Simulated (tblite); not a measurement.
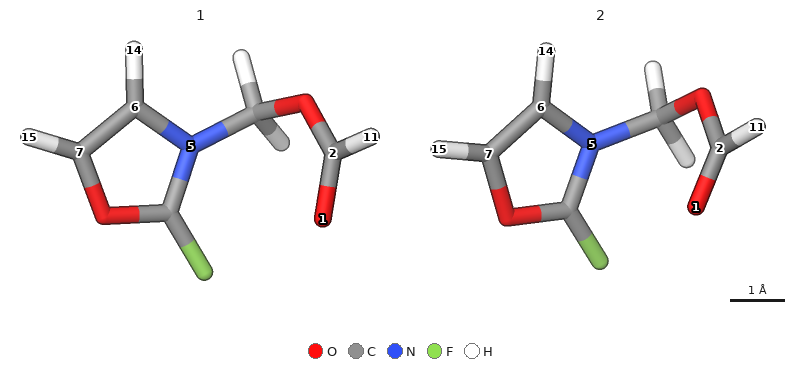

Two geometries of C₅H₅FNO₃ (charge +1), drawn at one scale. One is the start of a relaxation, the other its converged end. Style: stick. Shown face on.

These are results of GFN2-xTB geometry optimisation, gas phase in tblite, not measurements. 

> Which of the two is the end point?

Structure 2 is the relaxed one. An O atom moves most after the best rigid fit: 0.56 Å. Largest moves by element: O 0.56 Å, H 0.48 Å, F 0.45 Å, C 0.28 Å, N 0.07 Å. Some distances before and after: C–F 1.349 → 1.281 Å, C–O 1.252 → 1.190 Å, C–O 1.314 → 1.356 Å, C–O 1.327 → 1.290 Å. Bond angles that change, for instance: O–C–H 115.1° → 127.4°, O–C–H 129.1° → 118.2°, C–O–C 126.3° → 116.4°. Among other motions, torsion angles change about C–N by about 25°. The energy falls by 78.8 kJ/mol in 75 geometry steps. Cost: 0.81 s on 1 thread of Intel(R) Xeon(R) Platinum 8259CL CPU @ 2.50GHz (shared host).
